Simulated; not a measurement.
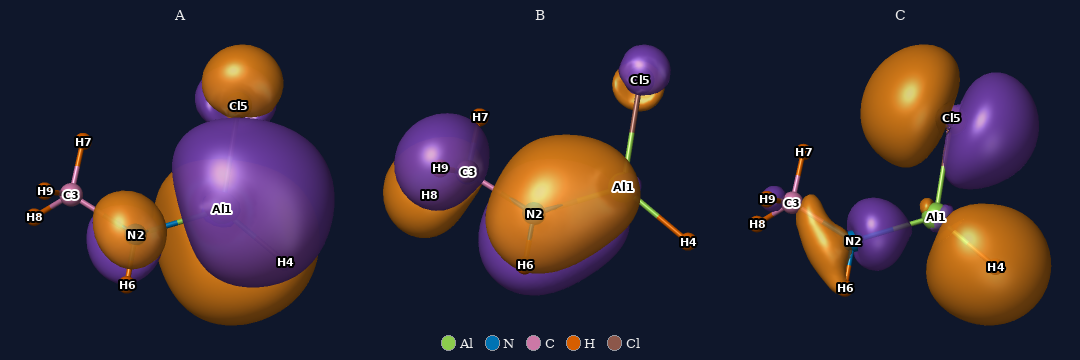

Figure 1: CH$_{5}$AlClN. Three frontier orbitals at ±0.08 Å⁻³ᐟ² (orange and purple are the two phases), in no order.

The reactant side of a reaction path; geometry: PBE0-D4/def2-TZVP.

Theory: RKS PBE0-D4/def2-TZVPP.

Input

```
crystal:
  periodic: [false, false, false]
  atoms:
    - {symbol: Al, position_ang: [-1.055633, 0.441876, -1.143304]}
    - {symbol: N, position_ang: [-0.210492, -0.572053, 0.017140]}
    - {symbol: C, position_ang: [0.882465, -0.239916, 0.907845]}
    - {symbol: H, position_ang: [-2.228255, -0.122701, -2.022793]}
    - {symbol: Cl, position_ang: [-0.440418, 2.442777, -1.313978]}
    - {symbol: H, position_ang: [-0.496589, -1.536063, 0.108761]}
    - {symbol: H, position_ang: [1.159777, 0.807867, 0.778350]}
    - {symbol: H, position_ang: [0.613310, -0.379534, 1.960924]}
    - {symbol: H, position_ang: [1.775733, -0.842152, 0.707054]}
basis:
  gaussian: {orbitals: def2-TZVPP}
hamiltonian: {xc: pbe0, dispersion: d4}
output: {orbitals: {seedname: orbitals}}
```

Command:

```sh
dft run in.yaml --threads 4 --pin off --events-out ev --progress --plain --max-ram 9574MiB
```

Q: Order the three orbitals by energy and name them.

A: C is the HOMO−1 (−8.84 eV). Its weight (Hirshfeld) is mainly on Cl5 (about 55 %), H4 (about 20 %) and Al1 (about 15 %). B is the HOMO (−7.09 eV). By Hirshfeld shares it lies mainly on N2 (about 60 %) and C3 (about 10 %). A is the LUMO (−0.48 eV). By Hirshfeld shares it lies mainly on Al1 (about 70 %), Cl5 (about 10 %), N2 (about 10 %) and H4 (about 5 %).

Q: What is the HOMO–LUMO gap?

A: 6.61 eV between the orbital energies.

The PBE0-D4/def2-TZVPP run behind this (9 atoms in its input) needed 3.9 s of wall time on 4 threads of Intel Xeon at 2.5 GHz. The host was shared with other jobs. The program was a development build.
